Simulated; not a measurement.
# GaNH₆O: nudged elastic band (part 2 of 2)

Continued. System: GaNH₆O. Method: RKS PBE0/def2-SVPD. It belongs to a series of runs on one base structure; here: band between the two ends.

Geometry of the input (Å):
```
Ga 0.0831  -0.0812  0.0694
H  0.0079  -0.9241  1.3910
H  1.3523  0.1446  -0.8127
N  -1.5895  0.2554  -0.7535
H  -2.3911  -0.3004  -0.4758
H  -1.6270  0.3904  -1.7580
O  -0.3130  1.9375  0.8451
H  -1.1557  1.7965  0.3448
H  -0.5329  2.0112  1.7794
```

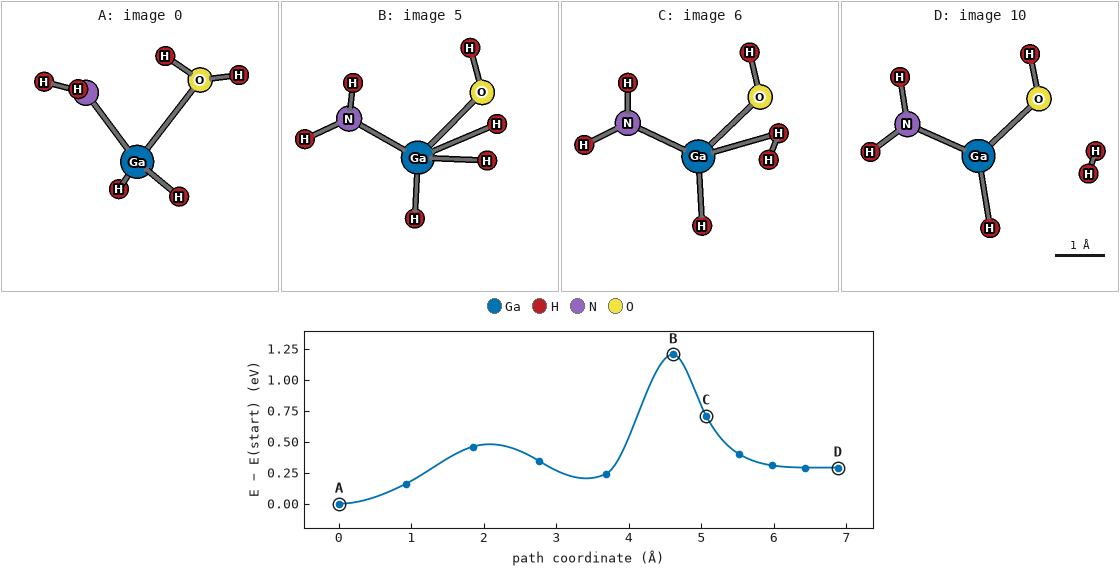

Figure 1. Images of the last band (counted from 0; ball-and-stick, seen at a tilt) above the energy along the path; the line is a cubic interpolation that uses the forces. The highest image is number 5, 1.205 eV above the start and 0.914 eV above the end (the climbing image); the end lies 0.291 eV above the start. A further maximum stands at image 2, 0.459 eV from the start, so the path isn't one elementary step. The path is 6.88 Å long. The band converged in 27 iterations.

```
Total energy: -55992.38149831 eV, -2057.6820670636 hartree
Atom 0 at    -0.079722     0.222397    -0.068128 Å, force    -0.001673    -0.001001    -0.001367 eV/Å
Atom 1 at    -0.374202     0.121887     1.747899 Å, force    -0.003685    -0.000784    -0.001146 eV/Å
Atom 2 at     1.299187    -0.366694    -0.451909 Å, force     0.000216     0.000524    -0.000276 eV/Å
Atom 3 at    -1.641729    -0.038502    -0.975180 Å, force     0.004822    -0.000946     0.001391 eV/Å
Atom 4 at    -1.728294    -0.720013    -1.716123 Å, force    -0.002446     0.001633     0.001470 eV/Å
Atom 5 at    -2.549181     0.243107    -0.631636 Å, force     0.000338    -0.001174    -0.000965 eV/Å
Atom 6 at    -0.029386     2.038241     0.703018 Å, force    -0.002906     0.002418    -0.000712 eV/Å
Atom 7 at    -0.753545     2.628403     0.465747 Å, force     0.001118     0.001140    -0.001235 eV/Å
Atom 8 at    -0.309027     1.101075     1.556109 Å, force     0.004216    -0.001809     0.002842 eV/Å
Dipole moment:    -0.367118    -0.030084    -0.104496 e Å
this run last wrote the band of iteration 27 to [file]
```

The last band as extended XYZ (Å, eV, eV/Å):
```
9
Properties=species:S:1:pos:R:3:forces:R:3 image=0 energy=-55993.58624
Ga    0.0831   -0.0812    0.0694    0.0048   0.0019   0.0061
H     0.0079   -0.9241    1.3910    0.0018   0.0035  -0.0032
H     1.3523    0.1446   -0.8127   -0.0030  -0.0007   0.0004
N    -1.5895    0.2554   -0.7535   -0.0076   0.0069  -0.0005
H    -2.3911   -0.3004   -0.4758   -0.0029  -0.0044  -0.0043
H    -1.6270    0.3904   -1.7580    0.0004  -0.0042  -0.0008
O    -0.3130    1.9375    0.8451   -0.0042  -0.0014   0.0005
H    -1.1557    1.7965    0.3448    0.0104  -0.0014   0.0001
H    -0.5329    2.0112    1.7794    0.0003  -0.0002   0.0016
9
Properties=species:S:1:pos:R:3:forces:R:3 image=1 energy=-55993.42660
Ga   -0.0179   -0.0991    0.0905    0.0223   0.0097  -0.0105
H    -0.0863   -0.8329    1.4825   -0.0025  -0.0540  -0.0431
H     1.3101    0.0539   -0.7287    0.0170   0.0544  -0.0072
N    -1.6953    0.1152   -0.7459    0.0247   0.0769  -0.0021
H    -2.2395   -0.7219   -0.9245   -0.1267   0.0334   0.1931
H    -1.7145    0.6548   -1.6046    0.1177  -0.0472  -0.1562
O    -0.2988    1.9660    0.7618   -0.0065  -0.0025   0.0162
H    -1.2566    1.9704    0.5962   -0.0182  -0.0919  -0.0051
H    -0.1671    2.1234    1.7024   -0.0279   0.0212   0.0150
9
Properties=species:S:1:pos:R:3:forces:R:3 image=2 energy=-55993.12689
Ga   -0.0864   -0.1343    0.1309   -0.0004   0.0024  -0.0051
H    -0.1088   -0.6814    1.6138    0.0115  -0.0246  -0.0145
H     1.2589   -0.1291   -0.6904    0.0020   0.0342  -0.0059
N    -1.7654   -0.0805   -0.7362   -0.0222  -0.0009   0.0297
H    -1.9169   -0.8085   -1.4295   -0.0534  -0.0255   0.0848
H    -2.0179    0.7861   -1.2017    0.0950   0.0436  -0.1139
O    -0.2632    1.9749    0.7076   -0.0154  -0.0028   0.0035
H    -1.1865    2.2275    0.5866   -0.0235  -0.0281   0.0228
H    -0.0796    2.0753    1.6486    0.0064   0.0016  -0.0013
9
Properties=species:S:1:pos:R:3:forces:R:3 image=3 energy=-55993.24292
Ga   -0.0849   -0.1501    0.1562    0.0113  -0.0018   0.0030
H    -0.2110   -0.5855    1.6718   -0.0348   0.0452   0.0188
H     1.2633   -0.2990   -0.6328   -0.0033  -0.0680   0.0175
N    -1.5858    0.0117   -0.9314    0.1026   0.0420  -0.0870
H    -1.7389   -0.6181   -1.7062    0.0796   0.0993  -0.1357
H    -2.4464    0.4879   -0.7135   -0.2250  -0.1565   0.2413
O    -0.1788    1.9875    0.7038    0.0346   0.0091   0.0139
H    -1.0449    2.3042    0.4207    0.0609   0.0283  -0.0807
H    -0.1385    2.0912    1.6611   -0.0258   0.0024   0.0088
9
Properties=species:S:1:pos:R:3:forces:R:3 image=4 energy=-55993.34478
Ga   -0.1188   -0.0748    0.1114   -0.0155  -0.1428   0.0878
H    -0.3774   -0.2409    1.6751   -0.0037  -0.1740  -0.0285
H     1.2584   -0.3505   -0.5666   -0.0213  -0.0053  -0.0413
N    -1.6366   -0.0136   -0.9395    0.0034   0.0136   0.0155
H    -1.6616   -0.4384   -1.8571    0.0268   0.1151  -0.0543
H    -2.5659   -0.0035   -0.5405   -0.0006  -0.0814   0.0260
O    -0.0137    2.0651    0.7469    0.0028   0.0100   0.0130
H    -0.7595    2.5623    0.3893   -0.0052  -0.0398  -0.0451
H    -0.2908    1.7241    1.6110    0.0132   0.3047   0.0269
9
Properties=species:S:1:pos:R:3:forces:R:3 image=5 energy=-55992.38146
Ga   -0.0797    0.2224   -0.0681   -0.0017  -0.0010  -0.0014
H    -0.3742    0.1219    1.7479   -0.0037  -0.0008  -0.0011
H     1.2992   -0.3667   -0.4519    0.0002   0.0005  -0.0003
N    -1.6417   -0.0385   -0.9752    0.0048  -0.0009   0.0014
H    -1.7283   -0.7200   -1.7161   -0.0024   0.0016   0.0015
H    -2.5492    0.2431   -0.6316    0.0003  -0.0012  -0.0010
O    -0.0294    2.0382    0.7030   -0.0029   0.0024  -0.0007
H    -0.7535    2.6284    0.4657    0.0011   0.0011  -0.0012
H    -0.3090    1.1011    1.5561    0.0042  -0.0018   0.0028
9
Properties=species:S:1:pos:R:3:forces:R:3 image=6 energy=-55992.87513
Ga   -0.0545    0.4171   -0.2085    0.0547   0.4719  -0.3375
H    -0.3799    0.0783    1.8734   -0.0635  -0.0932   0.3302
H     1.2860   -0.3253   -0.4478   -0.0516   0.0343   0.0655
N    -1.6441   -0.0624   -0.9547   -0.0025  -0.0474   0.0406
H    -1.7274   -0.7535   -1.6867   -0.0028  -0.0778   0.0728
H    -2.5500    0.2558   -0.6416    0.0015   0.0806  -0.0581
O     0.0040    2.1118    0.5359    0.1173   0.1748  -0.4310
H    -0.7834    2.6491    0.4241   -0.0194   0.0610  -0.1381
H    -0.3166    0.8589    1.7357   -0.0337  -0.6042   0.4555
9
Properties=species:S:1:pos:R:3:forces:R:3 image=7 energy=-55993.18445
Ga   -0.0412    0.5393   -0.3453    0.0098   0.0881  -0.1031
H    -0.3907   -0.0561    2.0360   -0.0285  -0.1003   0.1342
H     1.2902   -0.2348   -0.5016   -0.0037   0.0441  -0.0228
N    -1.6427   -0.0696   -0.9552    0.0013   0.0001  -0.0043
H    -1.7323   -0.8357   -1.6072   -0.0076  -0.0620   0.0628
H    -2.5435    0.3123   -0.7047    0.0063   0.0645  -0.0623
O     0.0086    2.1957    0.3862    0.0206   0.0607  -0.1217
H    -0.8199    2.6806    0.3808   -0.0065   0.0284  -0.0470
H    -0.2944    0.6981    1.9407    0.0083  -0.1235   0.1643
9
Properties=species:S:1:pos:R:3:forces:R:3 image=8 energy=-55993.27700
Ga   -0.0429    0.6070   -0.4464    0.0007   0.0114  -0.0196
H    -0.3818   -0.1799    2.2155   -0.0044  -0.0241   0.0389
H     1.3043   -0.1355   -0.6043    0.0017   0.0138  -0.0156
N    -1.6453   -0.0574   -0.9848    0.0003   0.0041  -0.0075
H    -1.7469   -0.9233   -1.4948   -0.0041  -0.0172   0.0229
H    -2.5383    0.3849   -0.8201    0.0019   0.0199  -0.0278
O    -0.0184    2.2567    0.2791   -0.0017   0.0109  -0.0228
H    -0.8624    2.7116    0.3286   -0.0027   0.0074  -0.0143
H    -0.2343    0.5657    2.1569    0.0085  -0.0262   0.0457
9
Properties=species:S:1:pos:R:3:forces:R:3 image=9 energy=-55993.29464
Ga   -0.0682    0.6424   -0.5187   -0.0003   0.0003  -0.0009
H    -0.2832   -0.2699    2.4608    0.0009  -0.0011   0.0034
H     1.2886   -0.0848   -0.6589   -0.0002   0.0003  -0.0004
N    -1.6632   -0.0403   -1.0537   -0.0002   0.0005  -0.0009
H    -1.7668   -0.9462   -1.4883   -0.0003  -0.0003   0.0001
H    -2.5520    0.4296   -0.9550   -0.0002   0.0008  -0.0021
O    -0.0691    2.2930    0.1990   -0.0005   0.0004  -0.0012
H    -0.9205    2.7332    0.2541   -0.0004   0.0004  -0.0012
H    -0.1315    0.4729    2.3905    0.0012  -0.0012   0.0032
9
Properties=species:S:1:pos:R:3:forces:R:3 image=10 energy=-55993.29497
Ga   -0.1142    0.6113   -0.5320    0.0025  -0.0039   0.0062
H    -0.0802   -0.2131    2.6857   -0.0016   0.0124  -0.0028
H     1.2371   -0.1329   -0.6244    0.0006  -0.0008  -0.0036
N    -1.6896   -0.0217   -1.1742   -0.0011   0.0108   0.0049
H    -1.7881   -0.9122   -1.6403    0.0014  -0.0101  -0.0054
H    -2.5733    0.4631   -1.1065   -0.0015  -0.0003  -0.0010
O    -0.1329    2.2309    0.2524   -0.0220   0.0131  -0.0017
H    -0.9806    2.6818    0.2772    0.0206  -0.0091   0.0014
H    -0.0440    0.5228    2.4918    0.0011  -0.0123   0.0020
```

Summary:

| quantity | value |
| --- | --- |
| outcome | converged |
| highest image above the start | 1.205 eV |
| highest image above the end | 0.913 eV |
| wall time | 7.8 min (CPU time 29 min) |
| peak memory | 0.32 GiB |

Notes:

Whether the highest image is a saddle point, and of what order, was not checked.

Hardware used: 4 threads of Arm Neoverse V1. The host was shared, and the program was a development build.
